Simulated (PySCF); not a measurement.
## C₆H₅F: core-level calculation

The run: core-level calculation of C₆H₅F. Method and program: delta-SCF UKS SCAN, pcX-2 on the ionised atom, pcseg-1 elsewhere, non-relativistic (PySCF 2.14.0).

It belongs to a series of runs on one base structure; here: no relativity. Figures and captions count atoms from 1; the log counts them from 0 in places.

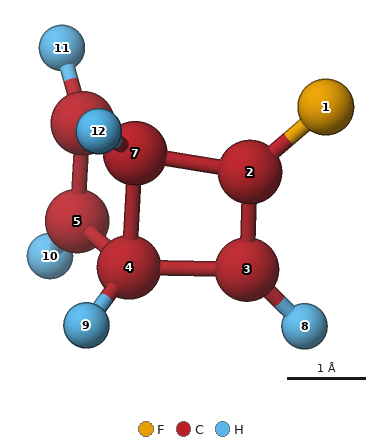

The structure as given in the input (ball-and-stick view, seen at a tilt; atoms are numbered from 1 in the order of the input).

### Input
```
{"job": {"kind": "xps", "x2c": false}, "charge": 0, "multiplicity": 1}
F      1.199213     2.602625    -0.267085
C      1.015929     1.312204    -0.073860
C      1.613157     0.211801    -0.545282
C      0.628679    -0.678999     0.199579
C     -0.709546    -0.970879    -0.466549
C     -1.290952     0.149836    -0.017012
C     -0.051092     0.626062     0.729018
H      2.417167     0.010437    -1.252650
H      1.028626    -1.404748     0.923049
H     -1.037257    -1.781519    -1.121727
H     -2.272821     0.607549    -0.158042
H     -0.117712     0.829961     1.807870
```

The first line tells a small driver script what to run in PySCF; the rest is the geometry in Å.

Launched with:
```bash
OMP_NUM_THREADS=1 python <driver script> task.json out
```

### Output
```
ground state, core basis on atom 0 (F), 154 functions
  cycle   1  E = -331.14493184  |g| = 5.81e-01
  cycle   2  E = -331.07621812  |g| = 8.33e-01
  cycle   3  E = -331.20620227  |g| = 1.46e-01
  cycle   4  E = -331.21018985  |g| = 8.39e-02
  cycle   5  E = -331.21187766  |g| = 2.77e-02
  cycle   6  E = -331.21204745  |g| = 7.05e-03
  cycle   7  E = -331.21205839  |g| = 2.09e-03
  cycle   8  E = -331.21205802  |g| = 7.48e-04
  cycle   9  E = -331.21205970  |g| = 2.32e-04
  E(ground) = -331.22265080 Eh
hole in F 1s of atom 0
  cycle   1  E = -304.86021376  |g| = 2.58e+00
[... 138 cycles left out ...]
  cycle   6  E = -320.47839746  |g| = 5.81e-02
  cycle   7  E = -320.47956973  |g| = 1.22e-02
  cycle   8  E = -320.47964456  |g| = 7.53e-03
  cycle   9  E = -320.47968634  |g| = 4.08e-03
  cycle  10  E = -320.47970695  |g| = 2.81e-03
  cycle  11  E = -320.47972920  |g| = 1.96e-03
  cycle  12  E = -320.47974957  |g| = 1.66e-03
  cycle  13  E = -320.47976953  |g| = 1.33e-03
  cycle  14  E = -320.47978667  |g| = 7.19e-04
  cycle  15  E = -320.47978894  |g| = 4.61e-04
  E(ion) = -320.48774581 Eh   <S^2> = 0.7842   hole on atom = 1.000   binding energy = 291.009 eV
```

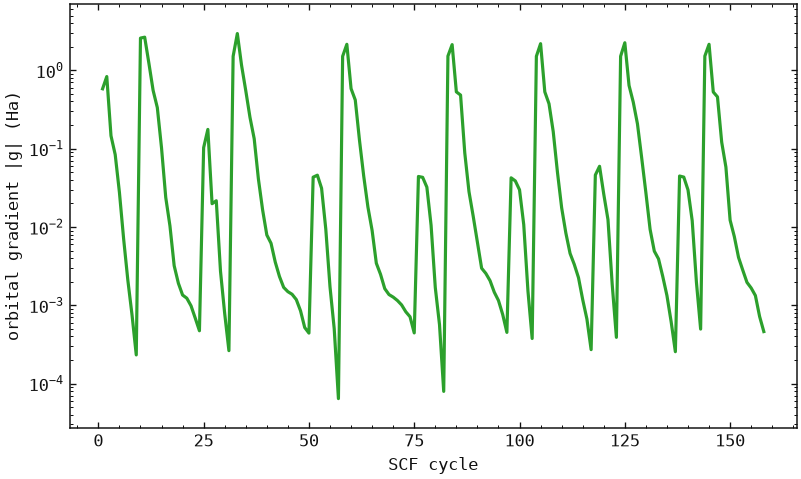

Convergence of the self-consistent field: orbital gradient |g| against the SCF cycle. All cycles printed in the log are drawn one after another.

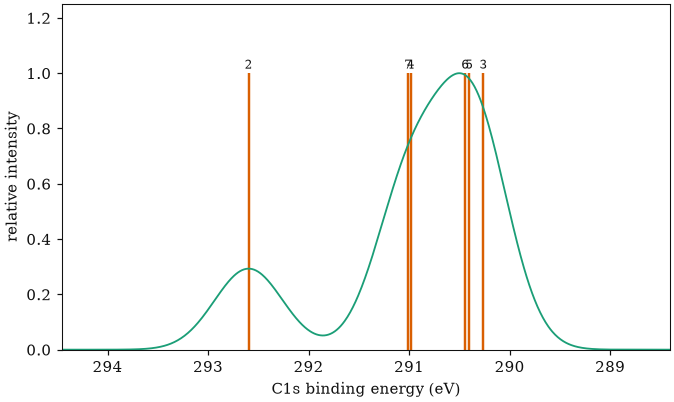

C1s binding energies by ΔSCF of the atoms computed, labelled by atom number, with a Gaussian envelope of 0.8 eV full width. They run from 290.26 eV (atom 3) to 292.60 eV (atom 2).

### Key numbers

- outcome: converged
- hardware: 1 CPU thread, shared host
- wall time: 1.8 min
- peak memory: 0.57 GiB

Hardware: one thread of Arm Neoverse N1. The machine was shared with other jobs.
